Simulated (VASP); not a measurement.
**CH12O8: molecular dynamics (part 1 of 7)**

System: CH12O8 (disordered cell, 21 atoms in the cell).
Method: Kohn-Sham DFT of a periodic cell, PBE, VASP PAW PBE potentials, recommended, no spin polarisation (VASP 6.6.1).

It belongs to a series of runs on one base structure; here: dynamics from the start.

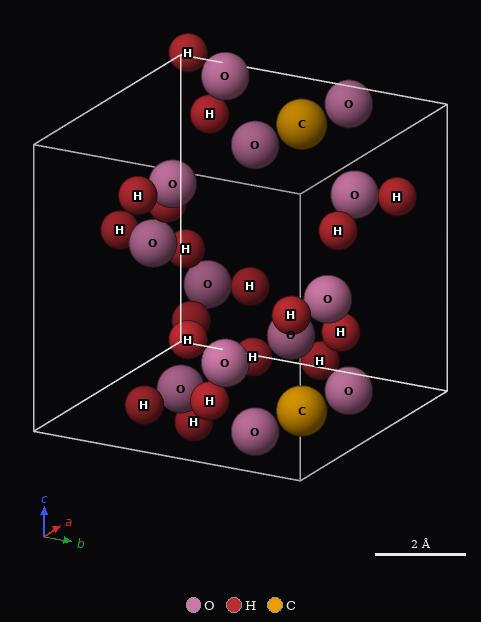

Figure 1. The structure as given in the input (spheres-only view of the cell of the calculation, seen at an oblique angle).

INCAR:
```
SYSTEM = H12CO8
  PREC = Accurate
  ENCUT = 520
  EDIFF = 1E-5
  ISMEAR = -1
  SIGMA = 0.05
  LREAL = Auto
  LASPH = .TRUE.
  NELM = 100
  ALGO = Normal
  ISIF = 2
  LWAVE = .FALSE.
  LCHARG = .FALSE.
  GGA = PE
  IBRION = 0
  NSW = 40
  POTIM = 0.5
  TEBEG = 1500.0
  TEEND = 1500.0
  ISYM = 0
  NELMIN = 4
  RANDOM_SEED = 803713 0 0
  MDALGO = 3
  LANGEVIN_GAMMA = 20 20 20
```

KPOINTS:
```
Automatic mesh
0
G
  1 1 1
  0 0 0
```

POSCAR:
```
H12CO8
1.0
    6.8384790000      0.0000000000      0.0000000000
    0.0000000000      6.8384790000      0.0000000000
    0.0000000000      0.0000000000      6.8384790000
O H C
8 12 1
Direct
    0.3701884000      0.7614413700      0.3497503000
    0.0455476700      0.5268813200      0.2244577400
    0.9385295400      0.2014555100      0.9792953900
    0.2810233700      0.2924355900      0.6180712700
    0.6655749300      0.1542373900      0.6814241200
    1.0049697000      0.6502550200      0.6230208400
    0.4968997900      0.5567812700     -0.0608170600
    0.7398117900      0.7741131500      0.0435852300
    0.3383591400      0.8881035200      0.2935994500
    0.2764752500      0.6703134900      0.2880660000
   -0.0333093100      0.6194852000      0.1500010100
    0.0230155500      0.4026168300      0.1538362100
    0.9119919500      0.0767437400      1.0478398300
    0.8313305200      0.2017374400      0.8807277000
    0.2502780400      0.4319127000      0.6324740900
    0.1716478600      0.2292072500      0.6875833600
    0.5320252800      0.2071722200      0.6648991400
    0.6614212300      0.0261048100      0.6197328600
    1.0993201400      0.7576674000      0.6048345400
    0.9946576200      0.5938216800      0.4907669700
    0.6168672400      0.6653979000     -0.0072973700
```

Launched with:
```bash
cat potpaw_PBE.64/O/POTCAR potpaw_PBE.64/H/POTCAR potpaw_PBE.64/C/POTCAR > POTCAR
mpirun -np 1 vasp_gam > vasp.out
```

OSZICAR:
```
N       E                     dE             d eps       ncg     rms          rms(c)
DAV:   1     0.615006202204E+03    0.61501E+03   -0.33539E+04    86   0.132E+03
DAV:   2    -0.486586547836E+02   -0.66366E+03   -0.64562E+03   129   0.320E+02
DAV:   3    -0.120371871943E+03   -0.71713E+02   -0.71314E+02   108   0.117E+02
DAV:   4    -0.121736617029E+03   -0.13647E+01   -0.13599E+01   108   0.179E+01
DAV:   5    -0.121763045799E+03   -0.26429E-01   -0.26407E-01   100   0.237E+00    0.209E+01
DAV:   6    -0.110836534134E+03    0.10927E+02   -0.42510E+01   100   0.300E+01    0.844E+00
DAV:   7    -0.110501786181E+03    0.33475E+00   -0.14407E+00   100   0.555E+00    0.510E+00
DAV:   8    -0.110291374560E+03    0.21041E+00   -0.37966E-01   100   0.342E+00    0.640E-01
DAV:   9    -0.110288028766E+03    0.33458E-02   -0.35694E-02   108   0.109E+00    0.327E-01
DAV:  10    -0.110291536932E+03   -0.35082E-02   -0.12446E-02    92   0.694E-01    0.130E-01
DAV:  11    -0.110291830159E+03   -0.29323E-03   -0.16777E-03   108   0.303E-01    0.728E-02
DAV:  12    -0.110291686122E+03    0.14404E-03   -0.59081E-04    92   0.169E-01    0.320E-02
DAV:  13    -0.110291603131E+03    0.82991E-04   -0.81461E-05   100   0.606E-02    0.169E-02
DAV:  14    -0.110291571569E+03    0.31561E-04   -0.50170E-05    84   0.414E-02    0.110E-02
DAV:  15    -0.110291566226E+03    0.53436E-05   -0.82803E-06    68   0.276E-02
      1 T=  1461. E= -.10632611E+03 F= -.11029157E+03 E0= -.11029157E+03  EK= 0.39655E+01 SP= 0.00E+00 SK= 0.00E+00
       N       E                     dE             d eps       ncg     rms          rms(c)
DAV:   1    -0.110200159474E+03    0.91412E-01   -0.53406E+00    92   0.131E+01    0.781E-01
DAV:   2    -0.110210144562E+03   -0.99851E-02   -0.13672E-01   108   0.192E+00    0.540E-01
DAV:   3    -0.110209148112E+03    0.99645E-03   -0.11875E-02   100   0.684E-01    0.258E-01
DAV:   4    -0.110209265321E+03   -0.11721E-03   -0.12763E-03    92   0.223E-01    0.108E-01
DAV:   5    -0.110209362936E+03   -0.97615E-04   -0.45956E-04   100   0.132E-01    0.231E-02
DAV:   6    -0.110209359719E+03    0.32171E-05   -0.59293E-05    92   0.487E-02
      2 T=  1407. E= -.10638999E+03 F= -.11020936E+03 E0= -.11020936E+03  EK= 0.38194E+01 SP= 0.00E+00 SK= 0.00E+00
       N       E                     dE             d eps       ncg     rms          rms(c)
DAV:   1    -0.109945597638E+03    0.26377E+00   -0.18225E-01    92   0.393E+00    0.188E-01
DAV:   2    -0.109949940124E+03   -0.43425E-02   -0.45452E-02   100   0.114E+00    0.131E-01
DAV:   3    -0.109949874953E+03    0.65172E-04   -0.47523E-04   100   0.128E-01    0.885E-02
DAV:   4    -0.109949879094E+03   -0.41415E-05   -0.25222E-04   100   0.898E-02    0.353E-02
DAV:   5    -0.109949886958E+03   -0.78643E-05   -0.22519E-05    84   0.326E-02
      3 T=  1306. E= -.10640402E+03 F= -.10994989E+03 E0= -.10994989E+03  EK= 0.35459E+01 SP= 0.00E+00 SK= 0.00E+00
       N       E                     dE             d eps       ncg     rms          rms(c)
DAV:   1    -0.109586542621E+03    0.36334E+00   -0.85343E-02    92   0.319E+00    0.131E-01
DAV:   2    -0.109589389711E+03   -0.28471E-02   -0.29735E-02   100   0.950E-01    0.892E-02
DAV:   3    -0.109589372866E+03    0.16844E-04   -0.25063E-04   100   0.955E-02    0.637E-02
DAV:   4    -0.109589372343E+03    0.52315E-06   -0.10828E-04   108   0.625E-02    0.269E-02
DAV:   5    -0.109589377479E+03   -0.51356E-05   -0.14188E-05    60   0.267E-02
      4 T=  1165. E= -.10642822E+03 F= -.10958938E+03 E0= -.10958938E+03  EK= 0.31612E+01 SP= 0.00E+00 SK= 0.00E+00
       N       E                     dE             d eps       ncg     rms          rms(c)
DAV:   1    -0.109298746022E+03    0.29063E+00   -0.23421E-01    86   0.352E+00    0.241E-01
DAV:   2    -0.109300914881E+03   -0.21689E-02   -0.28574E-02   100   0.924E-01    0.145E-01
DAV:   3    -0.109300789213E+03    0.12567E-03   -0.98513E-04   100   0.194E-01    0.771E-02
DAV:   4    -0.109300775461E+03    0.13753E-04   -0.11922E-04   100   0.698E-02    0.376E-02
DAV:   5    -0.109300775746E+03   -0.28516E-06   -0.33521E-05    92   0.403E-02
      5 T=  1057. E= -.10643152E+03 F= -.10930078E+03 E0= -.10930078E+03  EK= 0.28693E+01 SP= 0.00E+00 SK= 0.00E+00
       N       E                     dE             d eps       ncg     rms          rms(c)
DAV:   1    -0.109183510710E+03    0.11726E+00   -0.13475E-01    92   0.302E+00    0.151E-01
DAV:   2    -0.109185665776E+03   -0.21551E-02   -0.24681E-02   100   0.849E-01    0.107E-01
DAV:   3    -0.109185605605E+03    0.60171E-04   -0.37633E-04   100   0.119E-01    0.743E-02
DAV:   4    -0.109185577911E+03    0.27693E-04   -0.22085E-04   108   0.878E-02    0.321E-02
DAV:   5    -0.109185574372E+03    0.35395E-05   -0.23575E-05    68   0.371E-02
      6 T=  1037. E= -.10636974E+03 F= -.10918557E+03 E0= -.10918557E+03  EK= 0.28158E+01 SP= 0.00E+00 SK= 0.00E+00
       N       E                     dE             d eps       ncg     rms          rms(c)
DAV:   1    -0.109208997051E+03   -0.23419E-01   -0.15690E-01    92   0.328E+00    0.165E-01
DAV:   2    -0.109211676969E+03   -0.26799E-02   -0.29469E-02   100   0.912E-01    0.114E-01
DAV:   3    -0.109211625180E+03    0.51789E-04   -0.53655E-04   100   0.132E-01    0.774E-02
DAV:   4    -0.109211609069E+03    0.16112E-04   -0.14039E-04   100   0.790E-02    0.401E-02
DAV:   5    -0.109211610064E+03   -0.99524E-06   -0.44269E-05    92   0.440E-02
      7 T=  1077. E= -.10628944E+03 F= -.10921161E+03 E0= -.10921161E+03  EK= 0.29222E+01 SP= 0.00E+00 SK= 0.00E+00
       N       E                     dE             d eps       ncg     rms          rms(c)
DAV:   1    -0.109292710445E+03   -0.81101E-01   -0.15532E-01    86   0.346E+00    0.172E-01
DAV:   2    -0.109295837587E+03   -0.31271E-02   -0.34806E-02   100   0.985E-01    0.113E-01
DAV:   3    -0.109295807603E+03    0.29983E-04   -0.56483E-04   108   0.136E-01    0.780E-02
DAV:   4    -0.109295793749E+03    0.13855E-04   -0.19351E-04   100   0.860E-02    0.383E-02
DAV:   5    -0.109295795559E+03   -0.18109E-05   -0.28471E-05    76   0.361E-02
      8 T=  1093. E= -.10632766E+03 F= -.10929580E+03 E0= -.10929580E+03  EK= 0.29681E+01 SP= 0.00E+00 SK= 0.00E+00
       N       E                     dE             d eps       ncg     rms          rms(c)
DAV:   1    -0.109377482854E+03   -0.81689E-01   -0.20666E-01    92   0.379E+00    0.203E-01
DAV:   2    -0.109381837264E+03   -0.43544E-02   -0.48043E-02   100   0.111E+00    0.144E-01
DAV:   3    -0.109381677277E+03    0.15999E-03   -0.63309E-04   100   0.153E-01    0.943E-02
DAV:   4    -0.109381644320E+03    0.32957E-04   -0.35580E-04   100   0.114E-01    0.411E-02
DAV:   5    -0.109381645458E+03   -0.11375E-05   -0.47484E-05   100   0.410E-02
      9 T=  1133. E= -.10630487E+03 F= -.10938165E+03 E0= -.10938165E+03  EK= 0.30768E+01 SP= 0.00E+00 SK= 0.00E+00
       N       E                     dE             d eps       ncg     rms          rms(c)
DAV:   1    -0.109402217693E+03   -0.20573E-01   -0.11721E-01    86   0.359E+00    0.158E-01
DAV:   2    -0.109406515183E+03   -0.42975E-02   -0.45043E-02   100   0.108E+00    0.128E-01
DAV:   3    -0.109406397454E+03    0.11773E-03   -0.45604E-04   100   0.128E-01    0.917E-02
DAV:   4    -0.109406345915E+03    0.51538E-04   -0.42207E-04   108   0.125E-01    0.387E-02
DAV:   5    -0.109406346919E+03   -0.10044E-05   -0.47313E-05    92   0.380E-02
     10 T=  1134. E= -.10632832E+03 F= -.10940635E+03 E0= -.10940635E+03  EK= 0.30780E+01 SP= 0.00E+00 SK= 0.00E+00
       N       E                     dE             d eps       ncg     rms          rms(c)
DAV:   1    -0.109347461754E+03    0.58884E-01   -0.96450E-02    92   0.334E+00    0.144E-01
DAV:   2    -0.109350965410E+03   -0.35037E-02   -0.36381E-02   100   0.103E+00    0.110E-01
DAV:   3    -0.109350915048E+03    0.50362E-04   -0.31966E-04   100   0.109E-01    0.798E-02
DAV:   4    -0.109350893189E+03    0.21859E-04   -0.33924E-04   100   0.110E-01    0.306E-02
DAV:   5    -0.109350892465E+03    0.72469E-06   -0.39720E-05    92   0.382E-02
     11 T=  1082. E= -.10641426E+03 F= -.10935089E+03 E0= -.10935089E+03  EK= 0.29366E+01 SP= 0.00E+00 SK= 0.00E+00
       N       E                     dE             d eps       ncg     rms          rms(c)
DAV:   1    -0.109239474811E+03    0.11142E+00   -0.16385E-01    94   0.369E+00    0.178E-01
DAV:   2    -0.109243618854E+03   -0.41440E-02   -0.44158E-02   100   0.109E+00    0.139E-01
DAV:   3    -0.109243475929E+03    0.14293E-03   -0.57353E-04   100   0.143E-01    0.960E-02
DAV:   4    -0.109243419802E+03    0.56127E-04   -0.37692E-04   100   0.110E-01    0.401E-02
DAV:   5    -0.109243417663E+03    0.21383E-05   -0.40631E-05   100   0.436E-02
     12 T=  1017. E= -.10648180E+03 F= -.10924342E+03 E0= -.10924342E+03  EK= 0.27616E+01 SP= 0.00E+00 SK= 0.00E+00
       N       E                     dE             d eps       ncg     rms          rms(c)
DAV:   1    -0.109099747067E+03    0.14367E+00   -0.16655E-01    92   0.348E+00    0.180E-01
DAV:   2    -0.109102823618E+03   -0.30766E-02   -0.33311E-02   100   0.978E-01    0.116E-01
DAV:   3    -0.109102761647E+03    0.61971E-04   -0.40553E-04   100   0.123E-01    0.779E-02
DAV:   4    -0.109102754172E+03    0.74749E-05   -0.23527E-04   100   0.906E-02    0.305E-02
DAV:   5    -0.109102757775E+03   -0.36032E-05   -0.32492E-05    84   0.364E-02
     13 T=   980. E= -.10644332E+03 F= -.10910276E+03 E0= -.10910276E+03  EK= 0.26594E+01 SP= 0.00E+00 SK= 0.00E+00
       N       E                     dE             d eps       ncg     rms          rms(c)
DAV:   1    -0.108959884306E+03    0.14287E+00   -0.19811E-01    89   0.356E+00    0.183E-01
DAV:   2    -0.108963063647E+03   -0.31793E-02   -0.35243E-02   108   0.976E-01    0.131E-01
DAV:   3    -0.108962972719E+03    0.90928E-04   -0.51757E-04   100   0.126E-01    0.857E-02
DAV:   4    -0.108962942139E+03    0.30579E-04   -0.12756E-04   100   0.705E-02    0.376E-02
DAV:   5    -0.108962940532E+03    0.16074E-05   -0.38753E-05   100   0.410E-02
     14 T=   984. E= -.10629221E+03 F= -.10896294E+03 E0= -.10896294E+03  EK= 0.26707E+01 SP= 0.00E+00 SK= 0.00E+00
       N       E                     dE             d eps       ncg     rms          rms(c)
DAV:   1    -0.108843115134E+03    0.11983E+00   -0.15497E-01    86   0.341E+00    0.167E-01
DAV:   2    -0.108846066870E+03   -0.29517E-02   -0.32357E-02    92   0.942E-01    0.132E-01
DAV:   3    -0.108845947227E+03    0.11964E-03   -0.45096E-04   100   0.123E-01    0.900E-02
DAV:   4    -0.108845894483E+03    0.52744E-04   -0.22575E-04   100   0.934E-02    0.360E-02
DAV:   5    -0.108845893771E+03    0.71260E-06   -0.54569E-05    92   0.437E-02
     15 T=   975. E= -.10620049E+03 F= -.10884589E+03 E0= -.10884589E+03  EK= 0.26454E+01 SP= 0.00E+00 SK= 0.00E+00
       N       E                     dE             d eps       ncg     rms          rms(c)
DAV:   1    -0.108830267264E+03    0.15627E-01   -0.26940E-01    92   0.378E+00    0.261E-01
DAV:   2    -0.108833110302E+03   -0.28430E-02   -0.39083E-02   100   0.105E+00    0.163E-01
DAV:   3    -0.108832936447E+03    0.17386E-03   -0.14108E-03   108   0.210E-01    0.891E-02
DAV:   4    -0.108832919952E+03    0.16495E-04   -0.14021E-04    92   0.689E-02    0.468E-02
DAV:   5    -0.108832918920E+03    0.10316E-05   -0.50663E-05    92   0.436E-02
     16 T=   979. E= -.10617491E+03 F= -.10883292E+03 E0= -.10883292E+03  EK= 0.26580E+01 SP= 0.00E+00 SK= 0.00E+00
       N       E                     dE             d eps       ncg     rms          rms(c)
DAV:   1    -0.108859358053E+03   -0.26438E-01   -0.12611E-01   100   0.317E+00    0.192E-01
DAV:   2    -0.108862242477E+03   -0.28844E-02   -0.33976E-02    92   0.959E-01    0.129E-01
DAV:   3    -0.108862178279E+03    0.64198E-04   -0.79561E-04   100   0.154E-01    0.786E-02
DAV:   4    -0.108862166600E+03    0.11679E-04   -0.90422E-05    92   0.602E-02    0.447E-02
DAV:   5    -0.108862164070E+03    0.25302E-05   -0.35554E-05    92   0.379E-02
     17 T=   993. E= -.10616745E+03 F= -.10886216E+03 E0= -.10886216E+03  EK= 0.26947E+01 SP= 0.00E+00 SK= 0.00E+00
       N       E                     dE             d eps       ncg     rms          rms(c)
DAV:   1    -0.108889173825E+03   -0.27007E-01   -0.16441E-01   100   0.343E+00    0.205E-01
DAV:   2    -0.108893053657E+03   -0.38798E-02   -0.43631E-02   100   0.102E+00    0.136E-01
DAV:   3    -0.108892941303E+03    0.11235E-03   -0.59445E-04   100   0.147E-01    0.878E-02
DAV:   4    -0.108892905674E+03    0.35629E-04   -0.29951E-04   100   0.996E-02    0.329E-02
DAV:   5    -0.108892905233E+03    0.44091E-06   -0.38903E-05    92   0.402E-02
     18 T=  1016. E= -.10613428E+03 F= -.10889291E+03 E0= -.10889291E+03  EK= 0.27586E+01 SP= 0.00E+00 SK= 0.00E+00
       N       E                     dE             d eps       ncg     rms          rms(c)
DAV:   1    -0.108838453324E+03    0.54452E-01   -0.15561E-01   100   0.368E+00    0.190E-01
DAV:   2    -0.108842818028E+03   -0.43647E-02   -0.47849E-02    92   0.111E+00    0.163E-01
DAV:   3    -0.108842683089E+03    0.13494E-03   -0.74906E-04   100   0.163E-01    0.113E-01
DAV:   4    -0.108842639479E+03    0.43610E-04   -0.19459E-04   100   0.820E-02    0.573E-02
DAV:   5    -0.108842633665E+03    0.58145E-05   -0.80886E-05    92   0.619E-02
     19 T=   950. E= -.10626372E+03 F= -.10884263E+03 E0= -.10884263E+03  EK= 0.25789E+01 SP= 0.00E+00 SK= 0.00E+00
       N       E                     dE             d eps       ncg     rms          rms(c)
DAV:   1    -0.108719252999E+03    0.12339E+00   -0.18528E-01    92   0.354E+00    0.236E-01
DAV:   2    -0.108722279428E+03   -0.30264E-02   -0.38789E-02   100   0.103E+00    0.139E-01
DAV:   3    -0.108722194929E+03    0.84499E-04   -0.77903E-04   100   0.156E-01    0.848E-02
DAV:   4    -0.108722170053E+03    0.24876E-04   -0.14694E-04   100   0.750E-02    0.404E-02
DAV:   5    -0.108722168953E+03    0.10994E-05   -0.43953E-05    92   0.438E-02
     20 T=   866. E= -.10637165E+03 F= -.10872217E+03 E0= -.10872217E+03  EK= 0.23505E+01 SP= 0.00E+00 SK= 0.00E+00
       N       E                     dE             d eps       ncg     rms          rms(c)
DAV:   1    -0.108613926656E+03    0.10824E+00   -0.21753E-01   100   0.361E+00    0.199E-01
DAV:   2    -0.108617128537E+03   -0.32019E-02   -0.35884E-02    92   0.100E+00    0.152E-01
DAV:   3    -0.108616955896E+03    0.17264E-03   -0.71120E-04   108   0.158E-01    0.967E-02
DAV:   4    -0.108616898008E+03    0.57887E-04   -0.22808E-04    92   0.887E-02    0.422E-02
DAV:   5    -0.108616892485E+03    0.55230E-05   -0.58392E-05   100   0.521E-02
     21 T=   858. E= -.10628747E+03 F= -.10861689E+03 E0= -.10861689E+03  EK= 0.23294E+01 SP= 0.00E+00 SK= 0.00E+00
       N       E                     dE             d eps       ncg     rms          rms(c)
DAV:   1    -0.108524908529E+03    0.91989E-01   -0.14831E-01    97   0.339E+00    0.203E-01
DAV:   2    -0.108527939602E+03   -0.30311E-02   -0.36724E-02    92   0.105E+00    0.122E-01
DAV:   3    -0.108527897090E+03    0.42512E-04   -0.58134E-04   108   0.132E-01    0.825E-02
DAV:   4    -0.108527872421E+03    0.24670E-04   -0.23494E-04    92   0.966E-02    0.332E-02
DAV:   5    -0.108527872925E+03   -0.50401E-06   -0.34822E-05   100   0.398E-02
     22 T=   821. E= -.10629949E+03 F= -.10852787E+03 E0= -.10852787E+03  EK= 0.22284E+01 SP= 0.00E+00 SK= 0.00E+00
       N       E                     dE             d eps       ncg     rms          rms(c)
DAV:   1    -0.108474636138E+03    0.53236E-01   -0.18372E-01    89   0.345E+00    0.189E-01
DAV:   2    -0.108477269232E+03   -0.26331E-02   -0.31269E-02   100   0.963E-01    0.126E-01
DAV:   3    -0.108477154013E+03    0.11522E-03   -0.50800E-04   100   0.137E-01    0.830E-02
DAV:   4    -0.108477109566E+03    0.44446E-04   -0.32530E-04   100   0.111E-01    0.323E-02
DAV:   5    -0.108477109297E+03    0.26929E-06   -0.49809E-05    92   0.443E-02
```

Cost: the PBE dynamics run behind this (21 atoms in its input) took 8.5 min of wall time on one MPI rank of Intel Xeon Platinum 8488C (Sapphire Rapids). The host was shared with other jobs, which can slow a run.
